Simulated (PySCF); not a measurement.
C4N4S4Si (Si(NCS)4)

Input file:

```
{"job": {"kind": "nmr", "xc": "PBE0", "basis": "pcSseg-1"}, "charge": 0, "multiplicity": 1}
Si    -0.008883    -0.003636     0.002223
N     -0.027617    -0.006991     1.698515
C     -0.016305    -0.009975     2.897100
S     -0.002941    -0.013614     4.462864
N      1.596961    -0.001674    -0.544925
C      2.729859    -0.007977    -0.936487
S      4.210015    -0.015146    -1.447283
N     -0.801821     1.382337    -0.570315
C     -1.351393     2.370980    -0.966648
S     -2.068903     3.661807    -1.487220
N     -0.800643    -1.387907    -0.576032
C     -1.353322    -2.369286    -0.986033
S     -2.074389    -3.651029    -1.523560
```

Launched as:

```sh
OMP_NUM_THREADS=2 python probes_run.py task.json out
```

Geometry: PBE0-D3(BJ)/def2-SVP.

These are results of PBE0/pcSseg-1, SCF density, gas phase, non-relativistic in PySCF 2.14.0, not measurements.

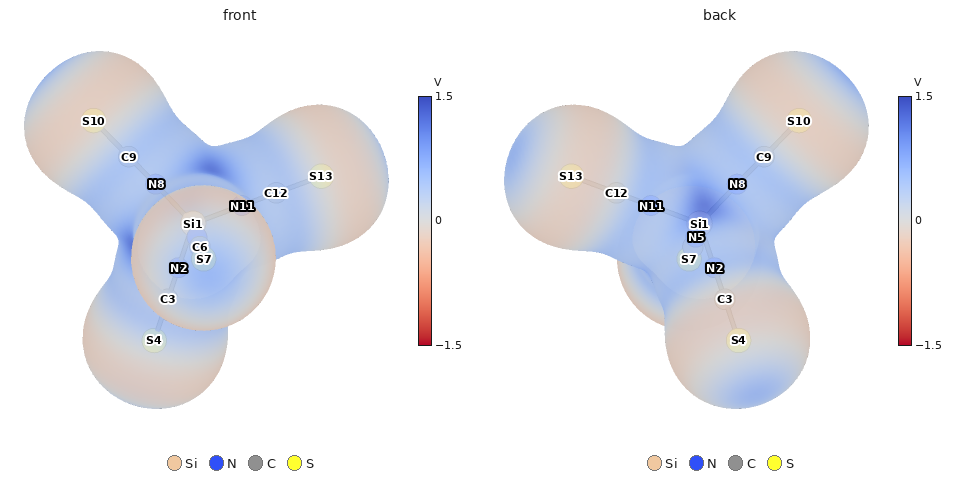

Figure 1. The molecular electrostatic potential painted on the density surface at 0.001 e/bohr³, seen from the front and from behind; red is negative and blue positive.

Q: Which sites attract a positive test charge, and which a negative one?

A: A positive charge is drawn to the negative regions and a negative charge to the positive ones. The most negative region (about −0.2 V) lies over S4, S7, S10 and S13, the most positive (about +1.1 V, or +25 kcal/mol for a unit charge) over Si1.

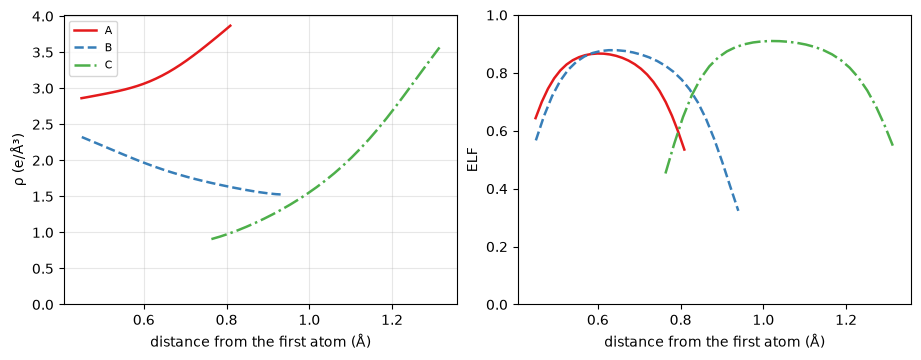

Figure 2. Total electron density and ELF along straight lines between neighbouring atoms. The curves leave out the atomic cores.

Q: Which curve belongs to which contact (C–N, C–S and Si–N)? The first atom named is at distance zero.

A: Curve A: C–N (1.20 Å): ρ is about 3.1 e/Å³ halfway; the ELF peaks at about 0.85 between the atoms (a multiple bond). Curve B: C–S (1.57 Å): ρ at the midpoint is about 1.7 e/Å³; the ELF peaks at about 0.90 between the atoms, as expected for a covalent bond. Curve C: Si–N (1.70 Å): ρ at the midpoint is about 1.1 e/Å³; the ELF peaks at about 0.90 between the atoms; a polar covalent bond.

Run time: the PBE0/pcSseg-1 NMR shielding run behind this (13 atoms in its input) needed 35 s on 2 threads of AMD EPYC 9R45, with a peak memory of 2.2 GiB. The host was shared with other jobs.
